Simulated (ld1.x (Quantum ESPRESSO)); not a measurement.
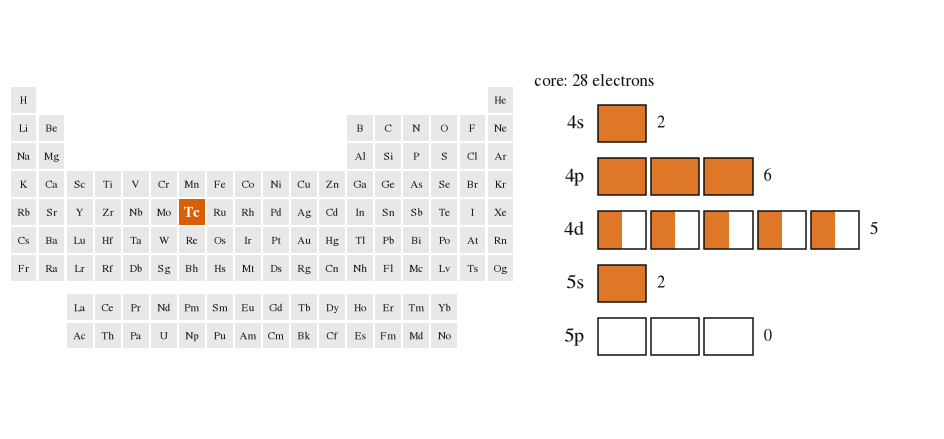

**Figure 1.** Left, the place of technetium in the periodic table; right, the valence shells of the reference configuration: a box for each of the 2l + 1 orbitals, shaded by the share of the shell that is filled, with the electron count at the right.

# Pseudopotential generation for Tc (part 1 of 2)

- system: technetium (Tc, Z = 43), core [Ar] 3d10, reference valence 4s2 4p6 4d5 5s2 5p0, valence charge 15.
- method: TM potential, BLYP, non-relativistic, made with ld1.x (Quantum ESPRESSO) 7.5

## Input file
```
 &input
   title='Tc', zed=43., rel=0, dft='BLYP', iswitch=3,
   config='[Kr] 4d5 5s2 5p0',
   nld=3, rlderiv=2.20, eminld=-7.0, emaxld=5.0, deld=0.02
 /
 &inputp
   pseudotype=2, tm=.true., lloc=0,
   nlcc=.false.,
   file_pseudopw='Tc.UPF', file_wfcaegen='ae.wfc', file_wfcncgen='nc.wfc', file_beta='beta', file_chi='chi'
 /
3
4P  2  1   6.00   0.00  1.30  1.30  0.0
4D  3  2   5.00   0.00  2.00  2.00  0.0
4S  1  0   2.00   0.00  1.60  1.60  0.0
 &test
   configts(1)='4s2 4p6 4d5 5s2 5p0'
 /
```

## Input of the test run
```
 &input
   title='Tc', zed=43., rel=0, dft='BLYP', iswitch=2,
   config='[Kr] 4d5 5s2 5p0'
 /
 &test
   file_pseudo='Tc.UPF', nconf=8,
   configts(1)='4s2 4p6 4d5 5s2 5p0',
   configts(2)='4s2 4p6 4d5 5s1 5p0',
   configts(3)='4s2 4p6 4d5 5s0 5p0',
   configts(4)='4s2 4p6 4d4 5s0 5p0',
   configts(5)='4s2 4p6 4d3 5s0 5p0',
   configts(6)='4s2 4p6 4d6 5s1 5p0',
   configts(7)='4s2 4p6 4d4 5s2 5p1',
   configts(8)='4s2 4p6 4d5 5s1.5 5p0'
 /
```

Hardware: 1 CPU thread, shared host.

Run as:
```bash
ld1.x < Tc.in > Tc.out
```

## The program's output
```
     Program LD1 v.7.5
     --------------------------- All-electron run ----------------------------

     Tc

     atomic number is 43.00
     dft =BLYP   lsd =0 sic =0 latt =0  beta=0.20 tr2=1.0E-14
     Exchange-correlation= BLYP
                           (   1   3   1   3   0   0   0)
     mesh =1231 r(mesh) = 100.86670 a.u. xmin = -7.00 dx = 0.01250
     1 Ry =  13.60569312 eV

     n l     nl                  e(Ry)          e(Ha)          e(eV)
     1 0     1S 1( 2.00)     -1493.7141      -746.8570    -20323.0154
     2 0     2S 1( 2.00)      -209.3798      -104.6899     -2848.7570
     2 1     2P 1( 6.00)      -193.3409       -96.6704     -2630.5366
     3 0     3S 1( 2.00)       -36.3230       -18.1615      -494.1996
     3 1     3P 1( 6.00)       -30.0940       -15.0470      -409.4494
     4 0     4S 1( 2.00)        -5.0886        -2.5443       -69.2345
     4 1     4P 1( 6.00)        -3.2675        -1.6337       -44.4561
     3 2     3D 1(10.00)       -18.6499        -9.3250      -253.7453
     4 2     4D 1( 5.00)        -0.5165        -0.2583        -7.0275
     5 0     5S 1( 2.00)        -0.3455        -0.1728        -4.7011
     5 1     5P 1( 0.00)        -0.1016        -0.0508        -1.3830

     final scf error:  4.7E-15 reached in  33 iterations

     Etot =   -8413.560602 Ry,   -4206.780301 Ha, -114472.323617 eV

     Ekin =    8410.067553 Ry,    4205.033776 Ha,  114424.798265 eV
     Encl =  -20021.456036 Ry,  -10010.728018 Ha, -272405.786699 eV
     Eh   =    3450.385939 Ry,    1725.192969 Ha,   46944.892235 eV
     Exc  =    -252.558057 Ry,    -126.279028 Ha,   -3436.227418 eV

     normalization and overlap integrals

     s(1S/1S) =  1.000000  <r> =   0.0354  <r2> =    0.0017  r(max) =   0.0235
     s(2S/2S) =  1.000000  <r> =   0.1547  <r2> =    0.0281  r(max) =   0.1305
     s(2P/2P) =  1.000000  <r> =   0.1325  <r2> =    0.0214  r(max) =   0.1029
     s(3S/3S) =  1.000000  <r> =   0.4276  <r2> =    0.2092  r(max) =   0.3824
     s(3P/3P) =  1.000000  <r> =   0.4217  <r2> =    0.2067  r(max) =   0.3684
     s(4S/4S) =  1.000000  <r> =   1.0849  <r2> =    1.3341  r(max) =   0.9766
     s(4P/4P) =  1.000000  <r> =   1.1831  <r2> =    1.6050  r(max) =   1.0266
     s(3D/3D) =  1.000000  <r> =   0.3985  <r2> =    0.1903  r(max) =   0.3131
     s(4D/4D) =  1.000000  <r> =   1.6991  <r2> =    3.5518  r(max) =   1.2540
     s(5S/5S) =  1.000000  <r> =   3.4121  <r2> =   13.3996  r(max) =   2.8258
     s(5P/5P) =  1.000000  <r> =   4.8722  <r2> =   28.1566  r(max) =   3.7671

     ------------------------ End of All-electron run ------------------------

     --------------------- Generating NC pseudopotential ---------------------

      Generating local pot.: lloc=0, matching radius rcloc =   1.6000

      Wfc   4P  rcut= 1.302  Using Troullier-Martins method

      Wfc   4D  rcut= 1.991  Using Troullier-Martins method

     ------------------- End of pseudopotential generation -------------------

     --------------------------- All-electron run ----------------------------

     Tc

     atomic number is 43.00
     dft =BLYP   lsd =0 sic =0 latt =0  beta=0.20 tr2=1.0E-14
     Exchange-correlation= BLYP
                           (   1   3   1   3   0   0   0)
     mesh =1231 r(mesh) = 100.86670 a.u. xmin = -7.00 dx = 0.01250
     1 Ry =  13.60569312 eV

     n l     nl                  e(Ry)          e(Ha)          e(eV)
     1 0     1S 1( 2.00)     -1493.7141      -746.8570    -20323.0154
     2 0     2S 1( 2.00)      -209.3798      -104.6899     -2848.7570
     2 1     2P 1( 6.00)      -193.3409       -96.6704     -2630.5366
     3 0     3S 1( 2.00)       -36.3230       -18.1615      -494.1996
     3 1     3P 1( 6.00)       -30.0940       -15.0470      -409.4494
     4 0     4S 1( 2.00)        -5.0886        -2.5443       -69.2345
     4 1     4P 1( 6.00)        -3.2675        -1.6337       -44.4561
     3 2     3D 1(10.00)       -18.6499        -9.3250      -253.7453
     4 2     4D 1( 5.00)        -0.5165        -0.2583        -7.0275
     5 0     5S 1( 2.00)        -0.3455        -0.1728        -4.7011
     5 1     5P 1( 0.00)        -0.1016        -0.0508        -1.3830

     final scf error:  4.7E-15 reached in  33 iterations

     Etot =   -8413.560602 Ry,   -4206.780301 Ha, -114472.323617 eV

     Ekin =    8410.067553 Ry,    4205.033776 Ha,  114424.798265 eV
     Encl =  -20021.456036 Ry,  -10010.728018 Ha, -272405.786699 eV
     Eh   =    3450.385939 Ry,    1725.192969 Ha,   46944.892235 eV
     Exc  =    -252.558057 Ry,    -126.279028 Ha,   -3436.227418 eV

     normalization and overlap integrals

     s(1S/1S) =  1.000000  <r> =   0.0354  <r2> =    0.0017  r(max) =   0.0235
     s(2S/2S) =  1.000000  <r> =   0.1547  <r2> =    0.0281  r(max) =   0.1305
     s(2P/2P) =  1.000000  <r> =   0.1325  <r2> =    0.0214  r(max) =   0.1029
     s(3S/3S) =  1.000000  <r> =   0.4276  <r2> =    0.2092  r(max) =   0.3824
     s(3P/3P) =  1.000000  <r> =   0.4217  <r2> =    0.2067  r(max) =   0.3684
     s(4S/4S) =  1.000000  <r> =   1.0849  <r2> =    1.3341  r(max) =   0.9766
     s(4P/4P) =  1.000000  <r> =   1.1831  <r2> =    1.6050  r(max) =   1.0266
     s(3D/3D) =  1.000000  <r> =   0.3985  <r2> =    0.1903  r(max) =   0.3131
     s(4D/4D) =  1.000000  <r> =   1.6991  <r2> =    3.5518  r(max) =   1.2540
     s(5S/5S) =  1.000000  <r> =   3.4121  <r2> =   13.3996  r(max) =   2.8258
     s(5P/5P) =  1.000000  <r> =   4.8722  <r2> =   28.1566  r(max) =   3.7671

     ------------------------ End of All-electron run ------------------------

     Computing logarithmic derivative in   2.18708
     Message from routine run_pseudo:
     Warning: convergence not achieved
     Computing logarithmic derivative in   2.18708
     Computing the partial wave expansion
       no projector for channel:   0
     R is outside the sphere for l=    1 j= 0.00
     R is outside the sphere for l=    2 j= 0.00

     ---------------------- Testing the pseudopotential ----------------------

     Tc

     atomic number is 43.00   valence charge is 15.00
     dft =BLYP   lsd =0 sic =0 latt =0  beta=0.20 tr2=1.0E-14
     mesh =1231 r(mesh) = 100.86670 xmin = -7.00 dx = 0.01250

     n l     nl             e AE (Ry)        e PS (Ry)    De AE-PS (Ry)
     1 0     4S   1( 2.00)       -5.08864       -5.08864        0.00000
     2 1     4P   1( 6.00)       -3.26747       -3.26747        0.00000
     3 2     4D   1( 5.00)       -0.51651       -0.51651       -0.00000
     2 0     5S   1( 2.00)       -0.34552       -0.39852        0.05300  !
     3 1     5P   1( 0.00)       -0.10165       -0.10882        0.00718  !

     eps = 1.2E-11  iter =201

     Etot =   -8413.560602 Ry,   -4206.780301 Ha, -114472.323617 eV
     Etotps =  -161.079543 Ry,     -80.539772 Ha,   -2191.598832 eV

     Ekin =      52.351941 Ry,      26.175971 Ha,     712.284449 eV
     Encl =    -323.844024 Ry,    -161.922012 Ha,   -4406.122412 eV
     Ehrt =     132.988652 Ry,      66.494326 Ha,    1809.402789 eV
     Ecxc =     -17.084568 Ry,      -8.542284 Ha,    -232.447395 eV
     Epseu=      -5.491544 Ry,      -2.745772 Ha,     -74.716263 eV

     ---------------------- End of pseudopotential test ----------------------
```

## Output of the test run (extracts)
```
     ---------------------- Testing the pseudopotential ----------------------

     Tc

     atomic number is 43.00   valence charge is 15.00
     dft =BLYP   lsd =0 sic =0 latt =0  beta=0.20 tr2=1.0E-14
     mesh =1231 r(mesh) = 100.86670 xmin = -7.00 dx = 0.01250

     n l     nl             e AE (Ry)        e PS (Ry)    De AE-PS (Ry)
     1 0     4S   1( 2.00)       -5.08864       -5.08864        0.00000
     2 1     4P   1( 6.00)       -3.26747       -3.26747        0.00000
     3 2     4D   1( 5.00)       -0.51651       -0.51651       -0.00000
     2 0     5S   1( 2.00)       -0.34552       -0.39852        0.05300  !
     3 1     5P   1( 0.00)       -0.10165       -0.10882        0.00718  !

     eps = 1.7E-10  iter =201

     Etot =   -8413.560602 Ry,   -4206.780301 Ha, -114472.323616 eV
     Etotps =  -161.079543 Ry,     -80.539772 Ha,   -2191.598832 eV

     Ekin =      52.351941 Ry,      26.175971 Ha,     712.284449 eV
     Encl =    -323.844024 Ry,    -161.922012 Ha,   -4406.122412 eV
     Ehrt =     132.988652 Ry,      66.494326 Ha,    1809.402789 eV
     Ecxc =     -17.084568 Ry,      -8.542284 Ha,    -232.447395 eV
     Epseu=      -5.491544 Ry,      -2.745772 Ha,     -74.716263 eV

     ---------------------- End of pseudopotential test ----------------------

     ---------------------- Testing the pseudopotential ----------------------

     Tc

     atomic number is 43.00   valence charge is 15.00
     dft =BLYP   lsd =0 sic =0 latt =0  beta=0.20 tr2=1.0E-14
     mesh =1231 r(mesh) = 100.86670 xmin = -7.00 dx = 0.01250

     n l     nl             e AE (Ry)        e PS (Ry)    De AE-PS (Ry)
     1 0     4S   1( 2.00)       -5.63810       -5.67850        0.04040  !
     2 1     4P   1( 6.00)       -3.81721       -3.85630        0.03908  !
     3 2     4D   1( 5.00)       -1.05668       -1.09020        0.03352  !
     2 0     5S   1( 1.00)       -0.80852       -0.89590        0.08737  !
     3 1     5P   1( 0.00)       -0.50463       -0.53257        0.02794  !

     eps = 5.2E-11  iter =201

     Etot =   -8412.988686 Ry,   -4206.494343 Ha, -114464.542313 eV
     Etotps =  -160.437827 Ry,     -80.218913 Ha,   -2182.867834 eV
     dEtot_ae =       0.571915 Ry
     dEtot_ps =       0.641717 Ry,   Delta E=      -0.069801 Ry

     Ekin =      52.461152 Ry,      26.230576 Ha,     713.770333 eV
     Encl =    -315.146845 Ry,    -157.573422 Ha,   -4287.791258 eV
     Ehrt =     124.558191 Ry,      62.279095 Ha,    1694.700517 eV
     Ecxc =     -16.715739 Ry,      -8.357870 Ha,    -227.429222 eV
     Epseu=      -5.594585 Ry,      -2.797292 Ha,     -76.118205 eV

     ---------------------- End of pseudopotential test ----------------------

     ---------------------- Testing the pseudopotential ----------------------

     Tc

     atomic number is 43.00   valence charge is 15.00
     dft =BLYP   lsd =0 sic =0 latt =0  beta=0.20 tr2=1.0E-14
     mesh =1231 r(mesh) = 100.86670 xmin = -7.00 dx = 0.01250

     n l     nl             e AE (Ry)        e PS (Ry)    De AE-PS (Ry)
     1 0     4S   1( 2.00)       -6.26878       -6.35856        0.08978  !
     2 1     4P   1( 6.00)       -4.44714       -4.53336        0.08622  !
     3 2     4D   1( 5.00)       -1.67010       -1.74295        0.07285  !
     2 0     5S   1( 0.00)       -1.32315       -1.45177        0.12862  !
     3 1     5P   1( 0.00)       -0.96672       -1.02220        0.05548  !

     eps = 8.8E-11  iter =201

     Etot =   -8411.926481 Ry,   -4205.963241 Ha, -114450.090277 eV
     Etotps =  -159.268408 Ry,     -79.634204 Ha,   -2166.957089 eV
     dEtot_ae =       1.634120 Ry
     dEtot_ps =       1.811135 Ry,   Delta E=      -0.177014 Ry

     Ekin =      52.437611 Ry,      26.218805 Ha,     713.450041 eV
     Encl =    -305.130527 Ry,    -152.565263 Ha,   -4151.512309 eV
     Ehrt =     115.481377 Ry,      57.740689 Ha,    1571.204182 eV
     Ecxc =     -16.305808 Ry,      -8.152904 Ha,    -221.851817 eV
     Epseu=      -5.751062 Ry,      -2.875531 Ha,     -78.247187 eV

     ---------------------- End of pseudopotential test ----------------------

     ---------------------- Testing the pseudopotential ----------------------

     Tc

     atomic number is 43.00   valence charge is 15.00
     dft =BLYP   lsd =0 sic =0 latt =0  beta=0.20 tr2=1.0E-14
     mesh =1231 r(mesh) = 100.86670 xmin = -7.00 dx = 0.01250

     n l     nl             e AE (Ry)        e PS (Ry)    De AE-PS (Ry)
     1 0     4S   1( 2.00)       -7.30196       -7.39795        0.09599  !
     2 1     4P   1( 6.00)       -5.46324       -5.55573        0.09249  !
     3 2     4D   1( 4.00)       -2.60730       -2.68851        0.08121  !
     2 0     5S   1( 0.00)       -2.00604       -2.18210        0.17607  !
     3 1     5P   1( 0.00)       -1.57978       -1.65961        0.07983  !

     eps = 7.8E-11  iter =201

     Etot =   -8409.796588 Ry,   -4204.898294 Ha, -114421.111600 eV
     Etotps =  -157.061060 Ry,     -78.530530 Ha,   -2136.924590 eV
     dEtot_ae =       3.764014 Ry
     dEtot_ps =       4.018483 Ry,   Delta E=      -0.254469 Ry

     Ekin =      49.986150 Ry,      24.993075 Ha,     680.096212 eV
     Encl =    -288.719360 Ry,    -144.359680 Ha,   -3928.227008 eV
     Ehrt =     102.735914 Ry,      51.367957 Ha,    1397.793315 eV
     Ecxc =     -15.349653 Ry,      -7.674826 Ha,    -208.842666 eV
     Epseu=      -5.714111 Ry,      -2.857056 Ha,     -77.744443 eV

     ---------------------- End of pseudopotential test ----------------------
```

(Continued in part 2.) Outcome of the run: generated; the pseudo-atom misses its reference levels by up to 0.72 eV (5s, which has no pseudo-wave of its own).

Timing: the run behind this took 5 s on one thread (processor not recorded).
